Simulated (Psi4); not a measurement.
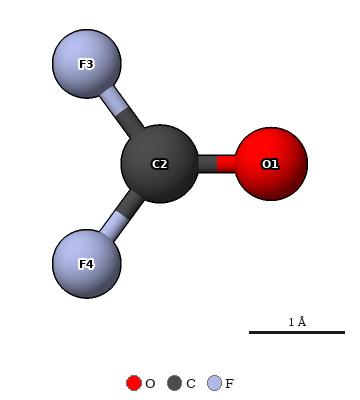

Fig. 1: The starting structure (ball-and-stick view, seen on its broad side; atoms are numbered from 1 in the order of the input).

## Geometry relaxation of CF$_{2}$O (part 1 of 2)

The run: geometry relaxation of CF$_{2}$O, SMILES O=C(F)F. Method and program: BP86/cc-pVTZ, RKS, dispersion D3(BJ) (Psi4 1.11).

The geometry comes from this level: PBE0-D4/def2-TZVP.

The input (cf2o_ase.py):
```python
import numpy as np
from ase.calculators.psi4 import Psi4
from ase import Atoms
from ase.optimize import FIRE

mol = Atoms(['O', 'C', 'F', 'F'], positions=[
    [-1.242660, -0.157400, 0.153910],
    [-0.091830, -0.011630, 0.011370],
    [0.845490, -0.826670, 0.424670],
    [0.488990, 0.995700, -0.589960],
])
calc = Psi4(atoms=mol, method='bp86-d3bj', basis='cc-pVTZ', memory='1600MB', num_threads=1, charge=0, multiplicity=1, label='cf2o', reference='rks')
mol.calc = calc

opt = FIRE(mol)
done = opt.run(fmax=0.05, steps=40)
print('converged:', done)
for s, p in zip(mol.symbols, mol.positions):
    print(f'{s:2s} {p[0]:12.6f} {p[1]:12.6f} {p[2]:12.6f}')
```

Run as:
```bash
python cf2o_ase.py
```

The program's output:
```
gradient() will perform analytic gradient computation.

   => Loading Basis Set <=

    Name: CC-PVTZ
    Role: ORBITAL
    Keyword: BASIS

   => BP86-D3(BJ): Empirical Dispersion <=

        s6 =       1.000000
        s8 =       3.282200
        a1 =       0.394600
        a2 =       4.851600

         ---------------------------------------------------------
                                   SCF
                              RKS Reference
                        1 Threads,   1525 MiB Core
         ---------------------------------------------------------

  ==> Geometry <==

    Molecular point group: c1
    Full point group: C1

    Geometry (in Angstrom), charge = 0, multiplicity = 1:

       Center              X                  Y                   Z               Mass
    ------------   -----------------  -----------------  -----------------  -----------------
         O           -1.329877998812    -0.168447847559     0.164715377278    15.994914619570
         C           -0.165187781826    -0.020923493814     0.020459779633    12.000000000000
         F            0.793105339261    -0.848336361968     0.439682591355    18.998403162730
         F            0.430867971979     1.003369963481    -0.591280898172    18.998403162730

  Running in c1 symmetry.

  Rotational constants: A =      0.38388  B =      0.38147  C =      0.19134 [cm^-1]
  Rotational constants: A =  11508.37250  B =  11436.18350  C =   5736.08222 [MHz]
  Nuclear repulsion =  118.188703976951146

  Charge       = 0
  Multiplicity = 1
  Electrons    = 32
  Nalpha       = 16
  Nbeta        = 16

  ==> Algorithm <==

  SCF Algorithm Type is DF.
  DIIS enabled.
  MOM disabled.
  Fractional occupation disabled.
  Guess Type is SAD.
  Energy threshold   = 1.00e-08
  Density threshold  = 1.00e-08
  Integral threshold = 1.00e-12

  ==> Primary Basis <==

  Basis Set: CC-PVTZ
    Blend: CC-PVTZ
    Number of shells: 40
    Number of basis functions: 120
    Number of Cartesian functions: 140
    Spherical Harmonics?: true
    Max angular momentum: 3

  ==> DFT Potential <==

   => LibXC <=

    Version 7.1.2

   => Composite Functional: BP86-D3BJ2B <=

    BP86 GGA Exchange-Correlation Functional

    Deriv               =              1
    GGA                 =           TRUE
    Meta                =          FALSE

    Exchange Hybrid     =          FALSE
    MP2 Hybrid          =          FALSE

   => Exchange Functionals <=

    1.0000     XC_GGA_X_B88

   => Correlation Functionals <=

    1.0000     XC_GGA_C_P86

   => LibXC Density Thresholds  <==

    XC_GGA_C_P86:  1.00E-15
    XC_GGA_X_B88:  1.00E-15

   => Molecular Quadrature <=

    Radial Scheme          =       TREUTLER
    Pruning Scheme         =           NONE
    Nuclear Scheme         =       TREUTLER

    Blocking Scheme        =         OCTREE
    BS radius alpha        =              1
    Pruning alpha          =              1
    Radial Points          =             75
    Spherical Points       =            302
    Total Points           =          87060
    Total Blocks           =            713
    Max Points             =            255
    Max Functions          =            120
    Weights Tolerance      =       1.00E-15

   => Loading Basis Set <=

    Name: (CC-PVTZ AUX)
    Role: JKFIT
    Keyword: DF_BASIS_SCF

  ==> Integral Setup <==

  DFHelper Memory: AOs need 0.038 GiB; user supplied 0.870 GiB.
  SCF_SUBTYPE=INCORE selected. In-core MEM_DF algorithm will be used.
  Using in-core AOs.

  ==> MemDFJK: Density-Fitted J/K Matrices <==

    J tasked:                   Yes
    K tasked:                    No
    wK tasked:                   No
    Memory [MiB]:               890
    Algorithm:                 Core
    Schwarz Cutoff:           1E-12
    Mask sparsity (%):       0.0000
    Fitting Condition:        1E-10

   => Auxiliary Basis Set <=

  Basis Set: (CC-PVTZ AUX)
    Blend: CC-PVTZ-JKFIT
    Number of shells: 100
    Number of basis functions: 316
    Number of Cartesian functions: 384
    Spherical Harmonics?: true
    Max angular momentum: 4

  Cached 100.0% of DFT collocation blocks in 0.248 [GiB].

  Minimum eigenvalue in the overlap matrix is 3.2923743574E-03.
  Reciprocal condition number of the overlap matrix is 7.1072193108E-04.
    Using symmetric orthogonalization.

  ==> Pre-Iterations <==

  SCF Guess: Superposition of Atomic Densities via on-the-fly atomic UHF (no occupation information).

   -------------------------
    Irrep   Nso     Nmo
   -------------------------
     A        120     120
   -------------------------
    Total     120     120
   -------------------------

  ==> Iterations <==

                           Total Energy        Delta E     RMS |[F,P]|

   @DF-RKS iter SAD:  -312.89173848477094   -3.12892e+02   0.00000e+00
   @DF-RKS iter   1:  -312.97261290580752   -8.08744e-02   6.13927e-03 ADIIS/DIIS
   @DF-RKS iter   2:  -312.01035090455429    9.62262e-01   1.39716e-02 ADIIS/DIIS
   @DF-RKS iter   3:  -313.10995916069822   -1.09961e+00   2.73082e-03 ADIIS/DIIS
   @DF-RKS iter   4:  -313.14334599334376   -3.33868e-02   9.24585e-04 ADIIS/DIIS
   @DF-RKS iter   5:  -313.14581974316104   -2.47375e-03   4.15178e-04 ADIIS/DIIS
   @DF-RKS iter   6:  -313.14667495714116   -8.55214e-04   4.80118e-05 DIIS
   @DF-RKS iter   7:  -313.14668872926234   -1.37721e-05   3.87066e-06 DIIS
   @DF-RKS iter   8:  -313.14668879339661   -6.41343e-08   6.52146e-07 DIIS
   @DF-RKS iter   9:  -313.14668879507713   -1.68052e-09   7.73400e-08 DIIS
   @DF-RKS iter  10:  -313.14668879510117   -2.40448e-11   2.70762e-08 DIIS
   @DF-RKS iter  11:  -313.14668879510469   -3.52429e-12   3.71801e-09 DIIS
  Energy and wave function converged.

  ==> Post-Iterations <==

   Electrons on quadrature grid:
      Ntotal   =   31.9999907301 ; deviation = -9.270e-06

    Orbital Energies [Eh]
    ---------------------

    Doubly Occupied:

       1A    -24.357442     2A    -24.357442     3A    -18.824820
       4A    -10.151883     5A     -1.231286     6A     -1.165681
       7A     -1.026467     8A     -0.633404     9A     -0.565979
      10A     -0.517728    11A     -0.487828    12A     -0.424368
      13A     -0.422378    14A     -0.403976    15A     -0.363460
      16A     -0.315072

    Virtual:

      17A     -0.069664    18A      0.013458    19A      0.162991
      20A      0.194029    21A      0.237089    22A      0.240143
      23A      0.250555    24A      0.437324    25A      0.514168
      26A      0.563281    27A      0.577160    28A      0.583725
      29A      0.621225    30A      0.649029    31A      0.700234
      32A      0.727692    33A      0.739598    34A      0.789897
      35A      0.830841    36A      0.833741    37A      1.058867
      38A      1.118703    39A      1.301701    40A      1.445283
      41A      1.488329    42A      1.517021    43A      1.538733
      44A      1.638308    45A      1.689800    46A      1.760376
      47A      1.802558    48A      1.915832    49A      1.920470
      50A      2.015147    51A      2.059002    52A      2.145945
      53A      2.197919    54A      2.241253    55A      2.279283
      56A      2.396516    57A      2.404507    58A      2.474073
      59A      2.755130    60A      2.779257    61A      2.796253
      62A      3.015277    63A      3.045179    64A      3.055840
      65A      3.089277    66A      3.172621    67A      3.202822
      68A      3.235590    69A      3.279692    70A      3.484935
      71A      3.501742    72A      3.901325    73A      4.021361
      74A      4.291692    75A      4.491503    76A      4.526035
      77A      4.627197    78A      4.633423    79A      5.001762
      80A      5.018776    81A      5.261315    82A      5.396750
      83A      5.523190    84A      5.735462    85A      5.927293
      86A      5.935115    87A      6.121727    88A      6.130688
      89A      6.174483    90A      6.555128    91A      6.581768
      92A      6.657580    93A      6.664084    94A      6.666414
      95A      6.674402    96A      6.677528    97A      6.726367
      98A      6.824393    99A      6.834346   100A      6.847255
     101A      6.967208   102A      6.997604   103A      7.094209
     104A      7.167211   105A      7.216252   106A      7.902064
     107A      8.060277   108A      8.064856   109A      8.123493
     110A      8.132144   111A      8.138375   112A      8.545389
     113A      8.551086   114A      8.677704   115A      8.769488
     116A      8.861655   117A      9.426178   118A     10.996466
     119A     11.016514   120A     12.459180

    Final Occupation by Irrep:
              A
    DOCC [    16 ]
    NA   [    16 ]
    NB   [    16 ]

  @DF-RKS Final Energy:  -313.14668879510469

   => Energetics <=

    Nuclear Repulsion Energy =            118.1887039769511460
    One-Electron Energy =                -667.2081168582923283
    Two-Electron Energy =                 270.7570085922951648
    DFT Exchange-Correlation Energy =     -34.8823064832369170
    Empirical Dispersion Energy =          -0.0019780228217897
    VV10 Nonlocal Energy =                  0.0000000000000000
    Total Energy =                       -313.1466887951046942

Computation Completed

Properties will be evaluated at   0.000000,   0.000000,   0.000000 [a0]

Properties computed using the SCF density matrix

 Multipole Moments:

 ------------------------------------------------------------------------------------
     Multipole            Electronic (a.u.)      Nuclear  (a.u.)        Total (a.u.)
 ------------------------------------------------------------------------------------

 L = 1.  Multiply by 2.5417464519 to convert [e a0] to [Debye]
 Dipole X            :          1.5589732           -1.1610305            0.3979427
 Dipole Y            :          0.1974652           -0.1470610            0.0504042
 Dipole Z            :         -0.1930901            0.1438024           -0.0492877
 Magnitude           :                                                    0.4041389

 ------------------------------------------------------------------------------------

	total time  =          3 seconds =       0.05 minutes

         ------------------------------------------------------------
                                   SCF GRAD
         ------------------------------------------------------------

  ==> Geometry <==

    Molecular point group: c1
    Full point group: C1

    Geometry (in Angstrom), charge = 0, multiplicity = 1:

       Center              X                  Y                   Z               Mass
    ------------   -----------------  -----------------  -----------------  -----------------
         O           -1.329877998812    -0.168447847559     0.164715377278    15.994914619570
         C           -0.165187781826    -0.020923493814     0.020459779633    12.000000000000
         F            0.793105339261    -0.848336361968     0.439682591355    18.998403162730
         F            0.430867971979     1.003369963481    -0.591280898172    18.998403162730

  Nuclear repulsion =  118.188703976951146

  ==> Basis Set <==
```

Run time: the Psi4 run behind this (4 atoms in its input) needed 1.7 min of wall time on one thread of Intel Xeon at 2.6 GHz (Ice Lake). The host was shared, so the time is rough.
